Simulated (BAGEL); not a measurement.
**C2H3NO (SMILES CC([N])=O) at UHF/STO-3G (density fitting with qzvpp-jkfit)**

Aim: the electronic atomisation energy of C2H3NO at UHF/STO-3G (density fitting with qzvpp-jkfit), from 5 runs. 

The results are computed with BAGEL 1.2.2.

23 further runs of the same task are left out: 23 set aside as unsound or not needed.

### Step 1. The structure to begin with

The species is C2H3NO (7 atoms), meant as a triplet with charge 0. SMILES: `CC([N])=O`. The shape is that of a GFN2-xTB optimisation.

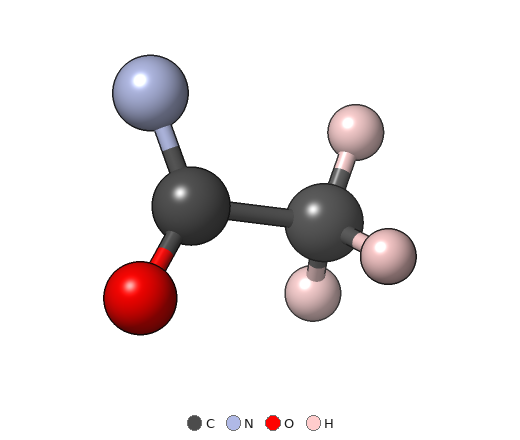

The structure, seen from a chosen angle (carbon dark grey, nitrogen light blue, oxygen red, hydrogen pink).

### Step 2. The energy at UHF/STO-3G (density fitting with qzvpp-jkfit)

input.json reads:

```json
{ "bagel": [

{
  "title": "molecule",
  "basis": "sto-3g",
  "df_basis": "qzvpp-jkfit",
  "angstrom": true,
  "geometry": [
    { "atom": "C", "xyz": [      -0.129650,       0.653420,      -0.142570 ] },
    { "atom": "C", "xyz": [       0.148410,      -0.849990,       0.180090 ] },
    { "atom": "N", "xyz": [       1.341430,      -1.043870,       0.562870 ] },
    { "atom": "O", "xyz": [      -0.755510,      -1.666980,       0.042680 ] },
    { "atom": "H", "xyz": [      -0.444960,       0.698140,      -1.181490 ] },
    { "atom": "H", "xyz": [      -0.930660,       0.973000,       0.518260 ] },
    { "atom": "H", "xyz": [       0.770940,       1.236280,       0.020160 ] }
  ]
},

{
  "title": "uhf",
  "nopen": 2
},

{
  "title": "print",
  "file": "orbitals.molden",
  "orbitals": true
}

]}
```

The run is started by

```console
$ BAGEL_NUM_THREADS=1 BAGEL input.json > input.out
```

The log of the run:

```text
* using 1 threads per process

  ===============================================================
  ===============================================================

  *** Geometry ***

  { "atom" : "C", "xyz" : [     -0.245003,      1.234785,     -0.269418 ] },
  { "atom" : "C", "xyz" : [      0.280454,     -1.606248,      0.340321 ] },
  { "atom" : "N", "xyz" : [      2.534935,     -1.972628,      1.063670 ] },
  { "atom" : "O", "xyz" : [     -1.427707,     -3.150136,      0.080654 ] },
  { "atom" : "H", "xyz" : [     -0.840853,      1.319293,     -2.232693 ] },
  { "atom" : "H", "xyz" : [     -1.758693,      1.838704,      0.979369 ] },
  { "atom" : "H", "xyz" : [      1.456865,      2.336231,      0.038097 ] },

  Number of auxiliary basis functions:      358

  Since a DF basis is specified, we compute 2- and 3-index integrals:
    o Being stored without compression. Storage requirement is 0.002 GB

  Number of basis functions:       23
  Number of electrons      :       30

    * METHOD: MOLECULE                             0.07

  *** Open-shell HF ***

  === Nuclear Repulsion ===
   106.0818951238

      * DIIS with orbital gradients will be used.

  === UHF iteration (sto-3g) ===
      0       -203.86577366          0.05821054           0.01
      1       -204.00355085          0.03332417           0.01
      2       -204.04924078          0.01613141           0.01
      3       -204.06492370          0.00400440           0.01
      4       -204.07514279          0.00215032           0.01
      5       -204.07873864          0.00089900           0.01
      6       -204.07925080          0.00022261           0.01
      7       -204.07926663          0.00011963           0.01
      8       -204.07927155          0.00007019           0.01
      9       -204.07927343          0.00003755           0.01
     10       -204.07927394          0.00001207           0.01
     11       -204.07927400          0.00000584           0.01
     12       -204.07927403          0.00000411           0.01
     13       -204.07927404          0.00000332           0.01
     14       -204.07927405          0.00000294           0.01
     15       -204.07927406          0.00000236           0.01
     16       -204.07927407          0.00000131           0.01
     17       -204.07927407          0.00000068           0.01
     18       -204.07927407          0.00000039           0.01
     19       -204.07927407          0.00000020           0.01
     20       -204.07927407          0.00000007           0.01
     21       -204.07927407          0.00000003           0.01
     22       -204.07927407          0.00000002           0.01
     23       -204.07927407          0.00000001           0.01
     24       -204.07927407          0.00000001           0.01
     25       -204.07927407          0.00000001           0.01
     26       -204.07927407          0.00000001           0.01
    * SCF iteration converged.

    * S^2 (UHF) is 2.2843

    * Permanent dipole moment:
           (    0.210114,    -0.465403,     0.135788) a.u.

    * METHOD: UHF                                  0.35

    * METHOD: PRINT                                0.00

  ===============================================================
```

Run time: 0.58 s. Hardware: 1 thread of Arm Neoverse V2, shared host.

### Step 3. The C atom, same level

hf.json reads:

```json
{ "bagel" : [

{
  "title" : "molecule",
  "basis" : "sto-3g",
  "df_basis" : "qzvpp-jkfit",
  "angstrom" : true,
  "geometry" : [
    { "atom" : "C", "xyz" : [    0.000000,    0.000000,    0.000000 ] }
  ]
},
{
  "title" : "uhf",
  "nopen" : 2
},
{
  "title" : "print",
  "file" : "orbitals.molden",
  "orbitals" : true
}

]}
```

Run the same way, it converges to -37.19852 Eh (log not shown).

### Step 4. The H atom

input.json reads:

```json
{ "bagel" : [

{
  "title" : "molecule",
  "basis" : "sto-3g",
  "df_basis" : "qzvpp-jkfit",
  "angstrom" : "true",
  "geometry" : [
    { "atom" : "H", "xyz" : [    0.000000,    0.000000,    0.000000 ] }
  ]
},
{
  "title" : "uhf",
  "nopen" : 1
},
{
  "title" : "print",
  "file" : "orbitals.molden",
  "orbitals" : "true"
}

]}
```

Run the same way, it converges to -0.46658 Eh (log not shown).

### Step 5. The N atom, same level

input.json reads:

```json
{ "bagel": [

{
  "title": "molecule",
  "basis": "sto-3g",
  "df_basis": "qzvpp-jkfit",
  "angstrom": true,
  "geometry": [
    { "atom": "N", "xyz": [       0.000000,       0.000000,       0.000000 ] }
  ]
},

{ "title": "uhf", "nopen": 3 },

{ "title": "print", "file": "orbitals.molden", "orbitals": true }

]}
```

Run the same way, it converges to -53.71912 Eh (log not shown).

### Step 6. The O atom

input.json reads:

```json
{ "bagel": [

{
  "title": "molecule",
  "basis": "sto-3g",
  "df_basis": "qzvpp-jkfit",
  "angstrom": "true",
  "geometry": [
    { "atom": "O", "xyz": [       0.000000,       0.000000,       0.000000 ] }
  ]
},

{ "title": "uhf", "nopen": 2 },

{ "title": "print", "file": "orbitals.molden", "orbitals": "true" }

]}
```

Run the same way, it converges to -73.80422 Eh (log not shown).

### Step 7. Outcome

Level: UHF/STO-3G (density fitting with qzvpp-jkfit).

```
                     quantity          value
       molecule: total energy  -204.07927 Eh
      molecule: dipole moment         1.34 D
               molecule: ⟨S²⟩          2.284
         C atom: total energy   -37.19852 Eh
        C atom: dipole moment         0.00 D
                 C atom: ⟨S²⟩          2.000
         H atom: total energy    -0.46658 Eh
        H atom: dipole moment         0.00 D
                 H atom: ⟨S²⟩          0.750
         N atom: total energy   -53.71912 Eh
        N atom: dipole moment         0.00 D
                 N atom: ⟨S²⟩          3.750
         O atom: total energy   -73.80422 Eh
        O atom: dipole moment         0.00 D
                 O atom: ⟨S²⟩          2.000
electronic atomisation energy      20.657 eV
```

What this shows: Taking the molecule apart into free atoms costs 20.66 eV (1993 kJ/mol), before zero-point energy and without spin-orbit coupling. Hartree–Fock lacks the correlation of the bonding pairs, which as a rule makes this value much too low; in minimal bases other errors can mask that. In a minimal basis such a difference can be off by several eV, whatever the method. ⟨S²⟩ (molecule) is 2.28 where a pure triplet has 2.00: the reference is spin-contaminated.
